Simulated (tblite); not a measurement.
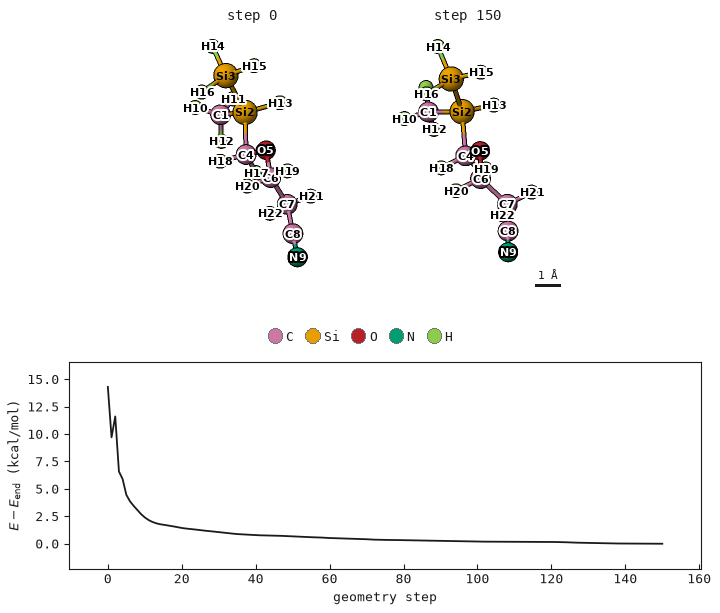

First and last geometry of a relaxation of C$_{5}$H$_{13}$NOSi$_{2}$, with the history of the run. A ball-and-stick model, seen from a free direction.

These are results of GFN2-xTB geometry optimisation, gas phase in tblite 0.8.0, not measurements. 

> Read the history and describe the run.

It converged. Over 150 geometry steps the energy falls by 14.3 kcal/mol. The largest move after the best rigid fit is that of H11, 1.06 Å. Largest moves by element: H 1.06 Å, N 0.60 Å, Si 0.43 Å, C 0.41 Å, O 0.20 Å. Among the contacts that change: Si2–Si3 2.210 → 2.316 Å, C1–H12 1.135 → 1.087 Å, C4–O5 1.376 → 1.421 Å, C6–C7 1.501 → 1.543 Å. Among the angles between lasting bonds that change: Si3–Si2–H13 108.0° → 116.0°, H14–Si3–H16 113.3° → 105.8°, Si2–C4–H17 107.6° → 113.4°. Among other motions, groups turn about C1–Si2 by about 35°, Si2–C4 by about 25°. Cost: 2.6 s on 1 thread of Arm Neoverse N1 (shared host).

| step | E − E(0), kcal/mol |
| --- | --- |
| 0 | 0.00 |
| 1 | -4.61 |
| 2 | -2.70 |
| 3 | -7.72 |
| 4 | -8.41 |
| 5 | -9.85 |
| 6 | -10.44 |
| 7 | -10.86 |
| 8 | -11.23 |
| 9 | -11.61 |
| 10 | -11.91 |
| 17 | -12.68 |
| 25 | -13.07 |
| 32 | -13.32 |
| 39 | -13.50 |
| 47 | -13.59 |
| 54 | -13.70 |
| 62 | -13.81 |
| 69 | -13.88 |
| 76 | -13.96 |
| 84 | -14.01 |
| 91 | -14.05 |
| 98 | -14.11 |
| 106 | -14.12 |
| 113 | -14.13 |
| 121 | -14.15 |
| 128 | -14.22 |
| 135 | -14.27 |
| 143 | -14.30 |
| 150 | -14.31 |
